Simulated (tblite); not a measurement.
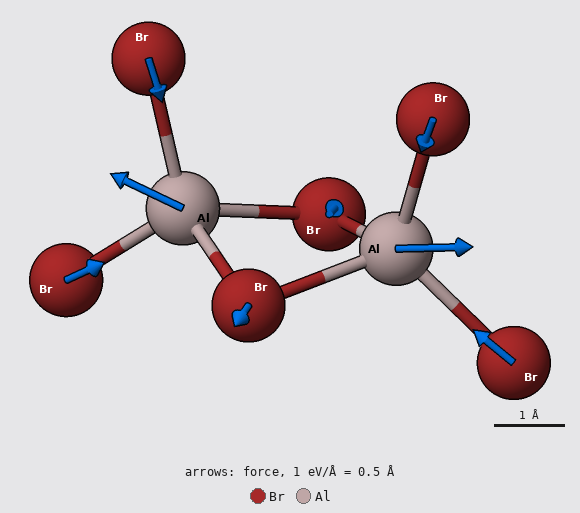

Starting geometry of Al₂Br₆ with the computed forces as blue arrows. A ball-and-stick model, seen at a tilt.

Method: tblite 0.8.0, GFN2-xTB geometry optimisation, gas phase. 

### Is this structure relaxed? If not, where do the atoms go?

It isn't relaxed: the largest force vector, on an Al atom, is 2.44 eV/Å. The final displacements have little in common with the starting forces (cosine between the two patterns 0.23). After 61 geometry steps the energy has fallen by 14.3 kcal/mol. The atom that moves furthest after the best rigid fit is a Br atom (0.85 Å). By element the largest moves are Br 0.85 Å, Al 0.14 Å. Among the contacts that change: Al–Br 2.359 → 2.238 Å, Al–Br 2.371 → 2.477 Å, Al–Br 2.391 → 2.475 Å. Among the angles between lasting bonds that change: Br–Al–Br 116.7° → 131.2°, Br–Al–Br 115.9° → 106.9°, Br–Al–Br 114.6° → 106.9°. Among other motions, torsion angles change about Al–Br by about 25°, Al–Br by about 25°, Al–Br by about 20°. Cost: 1 s on 1 thread of Intel(R) Xeon(R) 6975P-C, on a shared host.
